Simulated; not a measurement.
Run report: Si18FN24, geometry relaxation (part 1 of 3)

- system: Si18FN24 (defect cell, 43 atoms in the cell)
- method: DFT, PBEsol, PAW, plane waves

Figures and captions count atoms from 1; the log counts them from 0 in places.

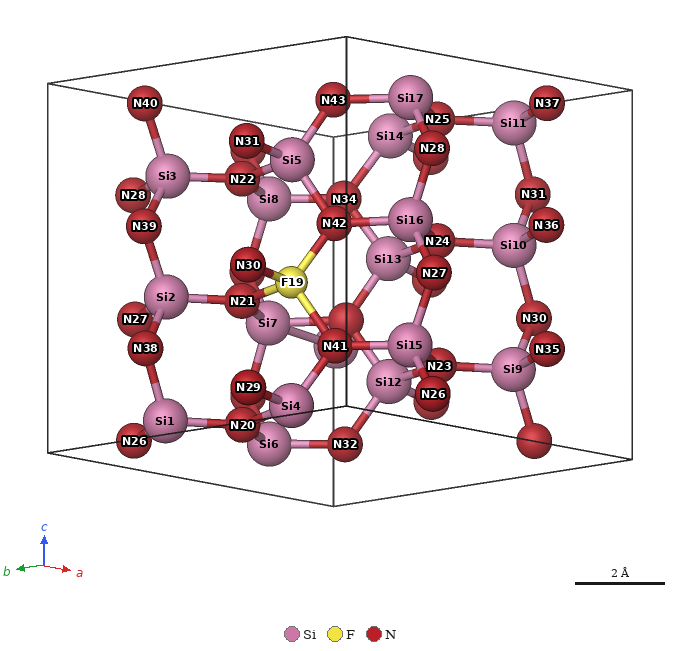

*The input geometry (ball-and-stick view of the cell of the calculation, seen at an oblique angle; atoms are numbered from 1 in the order of the input). An atom can appear more than once, as a periodic image.*

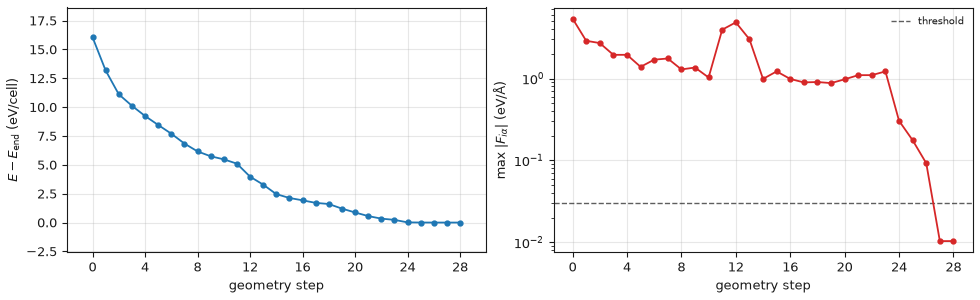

*Progress of the relaxation, step by step (the first geometry is step 0 here and step 1 in the log).*

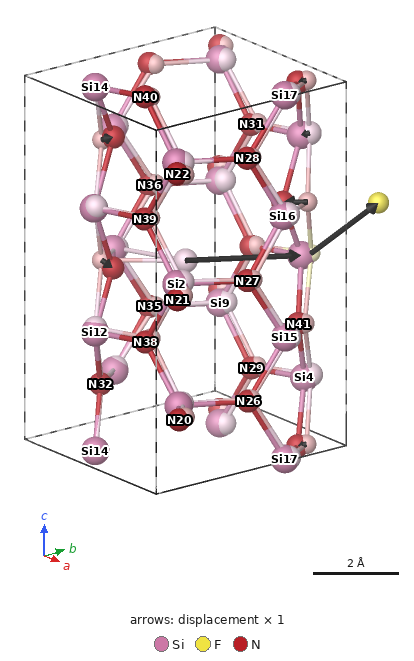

*Start (faint) and end (solid) with the displacements as black arrows, at true length (ball-and-stick view of the cell of the calculation (origin shifted), seen slightly off an axis).*

After 28 geometry steps the energy has fallen by 16.068 eV per cell of the calculation. Largest force component: 5.4 eV/Å at the start, 0.01 eV/Å at the end. Si18 moves most: 2.88 Å. Largest moves by element: Si 2.88 Å, F 2.30 Å, N 0.59 Å. The lattice vectors keep their values. Among the contacts that change: Si18–N21 4.781 → 1.769 Å, Si18–N33 1.979 → 4.549 Å, F19–N30 1.767 → 4.002 Å, Si7–Si18 2.415 → 4.521 Å. New bonds form: Si13–F19 (3.86 → 1.77 Å), Si18–N21 (4.78 → 1.77 Å), Si18–N30 (2.65 → 1.72 Å), Si18–N41 (3.18 → 1.74 Å). Bonds break: Si18–N33 (1.98 → 4.55 Å), Si7–Si18 (2.41 → 4.52 Å). Among the angles that change: Si8–N34–Si13 126.0° → 111.7°, Si7–N33–Si13 124.4° → 111.1°, N22–Si5–N42 107.1° → 119.3°. (Atoms are counted from 1 in the order of the input.)

The input and output of the run follow.

**The input**
```yaml
crystal:
  lattice:
    - [7.624715, 0.000000, 0.000000]
    - [-3.812357, 6.603197, 0.000000]
    - [0.000000, 0.000000, 8.731299]
  atoms:
    - { symbol: Si, position: [0.170671, 0.768976, 0.082519] }
    - { symbol: Si, position: [0.174157, 0.769440, 0.418157] }
    - { symbol: Si, position: [0.177761, 0.767884, 0.745526] }
    - { symbol: Si, position: [0.231532, 0.405558, 0.086437] }
    - { symbol: Si, position: [0.228965, 0.400305, 0.750884] }
    - { symbol: Si, position: [0.590765, 0.823020, 0.087285] }
    - { symbol: Si, position: [0.590549, 0.826691, 0.415143] }
    - { symbol: Si, position: [0.592704, 0.825219, 0.751553] }
    - { symbol: Si, position: [0.828370, 0.234252, 0.248893] }
    - { symbol: Si, position: [0.825422, 0.229242, 0.583716] }
    - { symbol: Si, position: [0.826145, 0.229528, 0.915204] }
    - { symbol: Si, position: [0.768089, 0.592615, 0.253060] }
    - { symbol: Si, position: [0.767188, 0.593782, 0.585546] }
    - { symbol: Si, position: [0.772279, 0.592125, 0.918500] }
    - { symbol: Si, position: [0.402653, 0.172576, 0.245935] }
    - { symbol: Si, position: [0.400222, 0.168953, 0.584018] }
    - { symbol: Si, position: [0.403442, 0.171319, 0.915356] }
    - { symbol: Si, position: [0.948685, 0.942036, 0.419227], spin: 0.143 }
    - { symbol: F, position: [0.233147, 0.406983, 0.420390], spin: 0.143 }
    - { symbol: N, position: [0.337114, 0.670608, 0.083243] }
    - { symbol: N, position: [0.330197, 0.665683, 0.416998], spin: 0.143 }
    - { symbol: N, position: [0.335038, 0.669802, 0.749129] }
    - { symbol: N, position: [0.673449, 0.334830, 0.249832] }
    - { symbol: N, position: [0.665242, 0.332152, 0.585246] }
    - { symbol: N, position: [0.668327, 0.335747, 0.915446] }
    - { symbol: N, position: [0.328309, 0.025241, 0.083885] }
    - { symbol: N, position: [0.335126, 0.028108, 0.413523] }
    - { symbol: N, position: [0.327621, 0.027207, 0.748781] }
    - { symbol: N, position: [0.971653, 0.301160, 0.084495] }
    - { symbol: N, position: [0.967051, 0.297769, 0.415847], spin: 0.143 }
    - { symbol: N, position: [0.970408, 0.305234, 0.752442] }
    - { symbol: N, position: [0.698369, 0.673277, 0.083042] }
    - { symbol: N, position: [0.700846, 0.672113, 0.419011], spin: 0.143 }
    - { symbol: N, position: [0.697186, 0.676233, 0.748754] }
    - { symbol: N, position: [0.672929, 0.972627, 0.248589] }
    - { symbol: N, position: [0.671053, 0.973244, 0.584260] }
    - { symbol: N, position: [0.671011, 0.970757, 0.913470] }
    - { symbol: N, position: [0.030972, 0.702156, 0.249703] }
    - { symbol: N, position: [0.026517, 0.703277, 0.579930] }
    - { symbol: N, position: [0.028685, 0.702253, 0.912521] }
    - { symbol: N, position: [0.300630, 0.325254, 0.248186], spin: 0.143 }
    - { symbol: N, position: [0.308477, 0.335217, 0.581991], spin: 0.143 }
    - { symbol: N, position: [0.302704, 0.333795, 0.915533] }
  symmetry: { detect: false }
kpoints:
  mp_grid: { grid: [1, 1, 1], shift: [0.25, 0.25, 0.25] }
hamiltonian:
  xc: pbesol
magnetization:
  spin_polarized: true
scf:
  occupations: { method: fermi_dirac, width: 0.01 }
relax:
  f_tol: 0.03
  max_steps: 80
  escape_saddle: false
  adjacent_minimum: "off"
output:
  forces: true
  eigenvalues: true
  populations: true
```

Run as:
```bash
dft run in.yaml --threads 4 --pin off --max-ram 61750MiB --runs-dir r --events-out ev --progress --plain --backend cuda --devices 0, --max-vram 37GiB
```

**What the program printed**
```
Pseudopotentials: kind: paw
Functional definition: PBEsol
  exchange = pbesol_x
  correlation = pbesol_c
Crystal: 43 atoms, lattice volume = 439.599 Å³
Basis set: ecut = 420 eV, 8663 PW (Γ), exchange–correlation on 108×108×120 points (8 copies of the dense FFT grid, shifted against one another)
Bands: 144, of which v1, the nominal top of the filled ones, is band 100 counted from 1 (99 counted from 0)
Symmetry: 1 space group operations
k-points: 1
Non-local potential: Si, projectors of the file, l = 0: 2, l = 1: 2, l = 2: 2
Non-local potential: F, projectors of the file, l = 0: 2, l = 1: 2, l = 2: 1
Non-local potential: N, projectors of the file, l = 0: 2, l = 1: 2, l = 2: 1
PAW form: soft (Blöchl's): semilocal exchange-correlation on the pseudo side does not see the compensation charge
PAW frozen core: Si, regenerated for the run's functional, and the local potential with it (the file was generated under x = pbe(κ = 0.804, μ = 0.2195149727645171), c = pbe(β = 0.06672455060314922))
PAW frozen core: F, regenerated for the run's functional, and the local potential with it (the file was generated under x = pbe(κ = 0.804, μ = 0.2195149727645171), c = pbe(β = 0.06672455060314922))
PAW frozen core: N, regenerated for the run's functional, and the local potential with it (the file was generated under x = pbe(κ = 0.804, μ = 0.2195149727645171), c = pbe(β = 0.06672455060314922))
PAW one-centre angular grid: Si, 110 points (default); XC on 64 Gauss nodes
PAW one-centre angular grid: F, 110 points (default); XC on 64 Gauss nodes
PAW one-centre angular grid: N, 110 points (default); XC on 64 Gauss nodes
Initial density: superposition of atomic densities (chi_scale 0.1, normalization cell, long waves kept (reshape's long-wave potential 0.77 eV rms))
Starting moments: Σ|m| = 1.001 μB on 7 of 43 sites
Initial wavefunctions: pseudopotential atomic-orbital guess
Functional: x = pbesol(κ = 0.804, μ = 0.12345679012345678), c = pbesol(β = 0.046)
SCF iter   1: F=—  HF=-21166.491016 eV  |F-HF|=—  |Δ(HF+E_count)|=         —  Δρ=1.20e-1 (↑1.20e-1 ↓1.16e-1)  dr2=3.30e2  dr2_m=1.33e-1  M=0.984 μB ∫|m|=1.086 μB  β_m=0.30  ethr=3.10e-3  ⟨swp⟩=6.0  Hψ=1316  notcnv=0  defer=28
preconditioner: auto → Resta (q_TF=auto, 2.391 Å⁻¹)  ε∞=3.8  [insulator: Δε(μ)=0.091 eV  Ē_g=14.932 eV  σ=0.010 eV  W_gap=0.98  n_scr=108 (ndim 8)  ℏωp=25.0 eV  f_vac=0.004  D(μ)=2.75/eV (n_scr^D=8)  ε∞_Penn≈3.8]
spin=Collinear: Resta preconditioning applied to the charge; magnetization (m = ρ↑ − ρ↓) channel mixes plain (no charge-response kernel on spin).
SCF iter   2: F=—  HF=-21112.562475 eV  |F-HF|=—  |Δ(HF+E_count)|=    5.39e1  Δρ=5.51e-2 (↑5.51e-2 ↓5.24e-2)  dr2=4.13e1  dr2_m=1.93e-1  M=0.997 μB ∫|m|=1.047 μB  β_m=0.30  ethr=3.10e-3  ⟨swp⟩=5.0  Hψ=1109  notcnv=0  defer=78
SCF iter   3: F=—  HF=-21104.462823 eV  |F-HF|=—  |Δ(HF+E_count)|=    8.10e0  Δρ=3.09e-2 (↑3.09e-2 ↓2.71e-2)  dr2=1.21e1  dr2_m=2.88e-1  M=1.001 μB ∫|m|=1.162 μB  β_m=0.30  ethr=3.10e-3  ⟨swp⟩=3.5  Hψ=558  notcnv=0  defer=74
SCF iter   4: F=—  HF=-21102.395556 eV  |F-HF|=—  |Δ(HF+E_count)|=    2.07e0  Δρ=2.02e-2 (↑2.02e-2 ↓1.87e-2)  dr2=5.51e0  dr2_m=1.14e-1  M=1.000 μB ∫|m|=1.071 μB  β_m=0.30  ethr=3.10e-3  ⟨swp⟩=3.0  Hψ=547  notcnv=0  defer=78
SCF iter   5: F=—  HF=-21101.700910 eV  |F-HF|=—  |Δ(HF+E_count)|=   6.95e-1  Δρ=1.22e-2 (↑1.15e-2 ↓1.22e-2)  dr2=1.34e0  dr2_m=6.85e-2  M=1.006 μB ∫|m|=1.140 μB  β_m=0.30  ethr=2.77e-3  ⟨swp⟩=2.0  Hψ=222  notcnv=0  defer=78
SCF iter   6: F=—  HF=-21101.779643 eV  |F-HF|=—  |Δ(HF+E_count)|=   7.87e-2  Δρ=1.64e-2 (↑1.64e-2 ↓1.45e-2)  dr2=3.51e0  dr2_m=1.08e-1  M=1.003 μB ∫|m|=1.311 μB  β_m=0.30  ethr=6.74e-4  ⟨swp⟩=4.0  Hψ=558  notcnv=0  defer=75
SCF iter   7: F=—  HF=-21101.593582 eV  |F-HF|=—  |Δ(HF+E_count)|=   1.86e-1  Δρ=5.97e-3 (↑5.97e-3 ↓5.56e-3)  dr2=4.30e-1  dr2_m=4.76e-2  M=1.001 μB ∫|m|=1.271 μB  β_m=0.30  ethr=6.74e-4  ⟨swp⟩=2.0  Hψ=227  notcnv=0  defer=75
SCF iter   8: F=—  HF=-21101.585196 eV  |F-HF|=—  |Δ(HF+E_count)|=   8.39e-3  Δρ=5.19e-3 (↑5.19e-3 ↓4.85e-3)  dr2=2.82e-1  dr2_m=3.21e-2  M=1.001 μB ∫|m|=1.309 μB  β_m=0.30  ethr=2.16e-4  ⟨swp⟩=2.5  Hψ=386  notcnv=0  defer=77
Mixer restart at iter 8: flushing history
spin-set hold released at iteration 8 (site moments contracting): the magnetisation degrees of freedom join the quasi-Newton model from the next iteration; the mixer history was flushed
SCF iter   9: F=—  HF=-21101.603204 eV  |F-HF|=—  |Δ(HF+E_count)|=   1.80e-2  Δρ=8.82e-3 (↑8.82e-3 ↓3.43e-3)  dr2=3.80e-1  dr2_m=9.43e-2  M=1.014 μB ∫|m|=1.619 μB  β_m=0.24  ethr=1.42e-4  ⟨swp⟩=2.5  Hψ=436  notcnv=0  defer=78
SCF iter  10: F=—  HF=-21101.584733 eV  |F-HF|=—  |Δ(HF+E_count)|=   1.85e-2  Δρ=3.91e-3 (↑3.91e-3 ↓3.23e-3)  dr2=1.29e-2  dr2_m=4.74e-2  M=1.004 μB ∫|m|=1.543 μB  β_m=0.18  ethr=1.42e-4  ⟨swp⟩=2.0  Hψ=219  notcnv=0  defer=78
SCF iter  11: F=—  HF=-21101.597221 eV  |F-HF|=—  |Δ(HF+E_count)|=   1.25e-2  Δρ=4.54e-3 (↑4.54e-3 ↓2.83e-3)  dr2=1.96e-2  dr2_m=5.18e-2  M=1.002 μB ∫|m|=1.649 μB  β_m=0.15  ethr=6.49e-6  ⟨swp⟩=2.0  Hψ=356  notcnv=0  defer=80
SCF iter  12: F=—  HF=-21101.609781 eV  |F-HF|=—  |Δ(HF+E_count)|=   1.26e-2  Δρ=4.07e-3 (↑4.07e-3 ↓2.71e-3)  dr2=1.23e-2  dr2_m=4.40e-2  M=1.001 μB ∫|m|=1.722 μB  β_m=0.17  ethr=6.49e-6  ⟨swp⟩=2.5  Hψ=313  notcnv=0  defer=80
SCF iter  13: F=—  HF=-21101.624492 eV  |F-HF|=—  |Δ(HF+E_count)|=   1.47e-2  Δρ=3.43e-3 (↑3.43e-3 ↓2.79e-3)  dr2=1.89e-2  dr2_m=3.48e-2  M=1.000 μB ∫|m|=1.796 μB  β_m=0.17  ethr=6.17e-6  ⟨swp⟩=2.5  Hψ=419  notcnv=0  defer=80
SCF iter  14: F=—  HF=-21101.654456 eV  |F-HF|=—  |Δ(HF+E_count)|=   3.00e-2  Δρ=2.08e-3 (↑2.08e-3 ↓1.47e-3)  dr2=8.17e-3  dr2_m=1.07e-2  M=1.000 μB ∫|m|=2.024 μB  β_m=0.40  ethr=6.17e-6  ⟨swp⟩=3.5  Hψ=424  notcnv=0  defer=80
SCF iter  15: F=—  HF=-21101.655602 eV  |F-HF|=—  |Δ(HF+E_count)|=   1.15e-3  Δρ=2.01e-3 (↑2.01e-3 ↓1.40e-3)  dr2=2.33e-3  dr2_m=9.73e-3  M=1.000 μB ∫|m|=2.252 μB  β_m=0.70  ethr=4.11e-6  ⟨swp⟩=3.5  Hψ=497  notcnv=0  defer=80
SCF iter  16: F=—  HF=-21101.662609 eV  |F-HF|=—  |Δ(HF+E_count)|=   7.01e-3  Δρ=7.04e-4 (↑7.04e-4 ↓3.50e-4)  dr2=1.21e-3  dr2_m=7.78e-4  M=1.000 μB ∫|m|=2.159 μB  β_m=0.85  ethr=1.17e-6  ⟨swp⟩=3.0  Hψ=489  notcnv=0  defer=80
SCF iter  17: F=—  HF=-21101.661748 eV  |F-HF|=—  |Δ(HF+E_count)|=   8.62e-4  Δρ=9.33e-4 (↑9.33e-4 ↓6.20e-4)  dr2=1.64e-3  dr2_m=1.98e-3  M=1.000 μB ∫|m|=2.099 μB  β_m=0.85  ethr=6.09e-7  ⟨swp⟩=3.0  Hψ=421  notcnv=0  defer=80
SCF iter  18: F=—  HF=-21101.661737 eV  |F-HF|=—  |Δ(HF+E_count)|=   1.08e-5  Δρ=9.66e-4 (↑9.66e-4 ↓5.63e-4)  dr2=1.28e-3  dr2_m=2.12e-3  M=1.000 μB ∫|m|=2.094 μB  β_m=0.92  ethr=6.09e-7  ⟨swp⟩=2.0  Hψ=412  notcnv=0  defer=80
SCF iter  19: F=—  HF=-21101.662361 eV  |F-HF|=—  |Δ(HF+E_count)|=   6.25e-4  Δρ=7.48e-4 (↑7.48e-4 ↓5.46e-4)  dr2=6.95e-4  dr2_m=1.46e-3  M=1.000 μB ∫|m|=2.098 μB  β_m=0.96  ethr=6.09e-7  ⟨swp⟩=2.0  Hψ=453  notcnv=0  defer=80
SCF iter  20: F=—  HF=-21101.663414 eV  |F-HF|=—  |Δ(HF+E_count)|=   1.05e-3  Δρ=1.01e-3 (↑1.01e-3 ↓2.47e-4)  dr2=3.44e-3  dr2_m=1.39e-3  M=1.000 μB ∫|m|=2.133 μB  β_m=0.40  ethr=3.49e-7  ⟨swp⟩=2.0  Hψ=412  notcnv=0  defer=80
relax step   1: F+E_penalty+E_count = -21101.66379549 eV  Δ(F+E_penalty+E_count) = +0.000e0 eV  max|allowed force component| = 5.383e0 eV/Å  Δτ_max = 0.0000 Å  (26 SCF iters, dr2 threshold 2.25e-5 eV, accepted)
Initial density: handed on by an earlier stage of this run
Starting moments: Σ|m| = 1.001 μB on 7 of 43 sites; this step starts from the density that it was given
Initial wavefunctions: those handed on with the density
preconditioner: auto → Resta (q_TF=auto, 2.391 Å⁻¹)  ε∞=4.2  [insulator: Δε(μ)=0.433 eV  Ē_g=13.929 eV  σ=0.010 eV  W_gap=1.00  n_scr=108 (ndim 8)  ℏωp=25.0 eV  f_vac=0.018  D(μ)=0.00/eV (n_scr^D=0)  ε∞_Penn≈4.2]
spin=Collinear: Resta preconditioning applied to the charge; magnetization (m = ρ↑ − ρ↓) channel mixes plain (no charge-response kernel on spin).
the starting moments were not kept: 1 of 7 ended reversed and 4 kept their direction, counting a site from 0.1 of the cell's largest site moment. The largest reversed, site 40 (counted from 0, in the order of the report's site_moments_mub), started with +0.143 μB and closes at -1.9e-1 μB in its sphere.
relax step   2: F+E_penalty+E_count = -21104.55032765 eV  Δ(F+E_penalty+E_count) = -2.887e0 eV  max|allowed force component| = 2.888e0 eV/Å  Δτ_max = 0.1954 Å  (11 SCF iters, dr2 threshold 1.00e-4 eV, accepted)
preconditioner: auto → Resta (q_TF=auto, 2.391 Å⁻¹)  ε∞=4.2  [insulator: Δε(μ)=0.594 eV  Ē_g=13.975 eV  σ=0.010 eV  W_gap=1.00  n_scr=108 (ndim 8)  ℏωp=25.0 eV  f_vac=0.018  D(μ)=0.00/eV (n_scr^D=0)  ε∞_Penn≈4.2]
spin=Collinear: Resta preconditioning applied to the charge; magnetization (m = ρ↑ − ρ↓) channel mixes plain (no charge-response kernel on spin).
relax step   3: F+E_penalty+E_count = -21106.61209016 eV  Δ(F+E_penalty+E_count) = -2.062e0 eV  max|allowed force component| = 2.707e0 eV/Å  Δτ_max = 0.1997 Å  (11 SCF iters, dr2 threshold 1.00e-4 eV, accepted)
preconditioner: auto → Resta (q_TF=auto, 2.391 Å⁻¹)  ε∞=4.2  [insulator: Δε(μ)=0.398 eV  Ē_g=14.024 eV  σ=0.010 eV  W_gap=1.00  n_scr=108 (ndim 8)  ℏωp=25.0 eV  f_vac=0.018  D(μ)=0.00/eV (n_scr^D=0)  ε∞_Penn≈4.2]
spin=Collinear: Resta preconditioning applied to the charge; magnetization (m = ρ↑ − ρ↓) channel mixes plain (no charge-response kernel on spin).
relax step   4: F+E_penalty+E_count = -21107.60825968 eV  Δ(F+E_penalty+E_count) = -9.962e-1 eV  max|allowed force component| = 1.945e0 eV/Å  Δτ_max = 0.1953 Å  (8 SCF iters, dr2 threshold 1.00e-4 eV, accepted)
preconditioner: auto → Resta (q_TF=auto, 2.391 Å⁻¹)  ε∞=4.2  [insulator: Δε(μ)=0.168 eV  Ē_g=13.944 eV  σ=0.010 eV  W_gap=1.00  n_scr=108 (ndim 8)  ℏωp=24.9 eV  f_vac=0.018  D(μ)=0.05/eV (n_scr^D=0)  ε∞_Penn≈4.2]
spin=Collinear: Resta preconditioning applied to the charge; magnetization (m = ρ↑ − ρ↓) channel mixes plain (no charge-response kernel on spin).
```

Cost: the PBEsol relaxation behind this (43 atoms in its input) took 88 s on one NVIDIA H100 GPU, with 4 threads of AMD EPYC 7R13. The host was shared, so the time is rough. The program was a development build.
